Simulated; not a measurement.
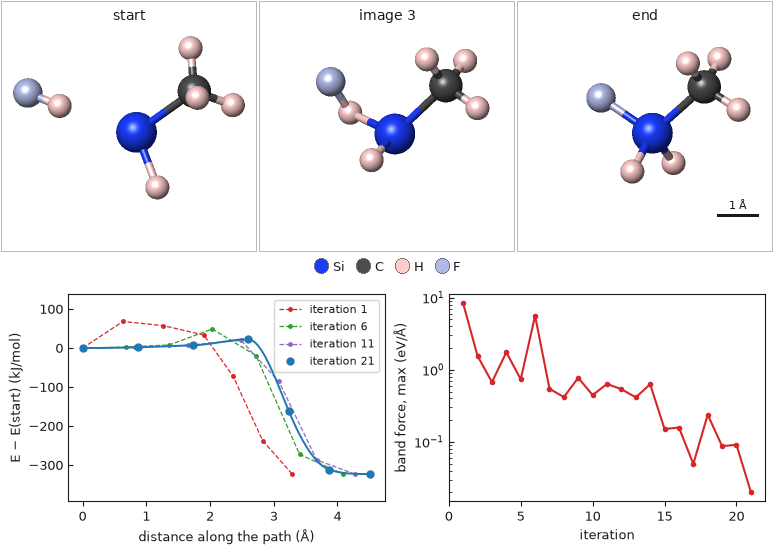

NEB run on CH5FSi, made up of CH4Si and HF. Images are numbered from 0 (start) to 6 (end). The plot follows the band through its iterations. Style: ball-and-stick. Shown at a tilt.

Computed with UKS BLYP-D4/def2-mTZVP. Run with 5 movable images; climbing image; force threshold 0.03 eV/Å; iteration limit 60; starting path through a guess of the saddle point.

Judge this run.

The result is final at these settings. The band converged in 21 iterations. The largest component of the band force went from 8.3 to 0.02 eV/Å. The climbing image converged on the top of the path. Its vibrational analysis gives one imaginary mode (896i cm⁻¹), as a transition state must have. The first iteration put the highest image at 68.1 kJ/mol. The highest point, image 3, lies 22.6 kJ/mol above the start and 345.4 kJ/mol above the end; the end is at −322.8 kJ/mol relative to the start.

Limits of the set-up: the start holds two separate molecules, 2.3 Å apart at their closest, whose relative position is a soft coordinate.

Cost: 2.7 min on 2 threads of Arm Neoverse V1, with other jobs on the host, peak memory 0.17 GiB.
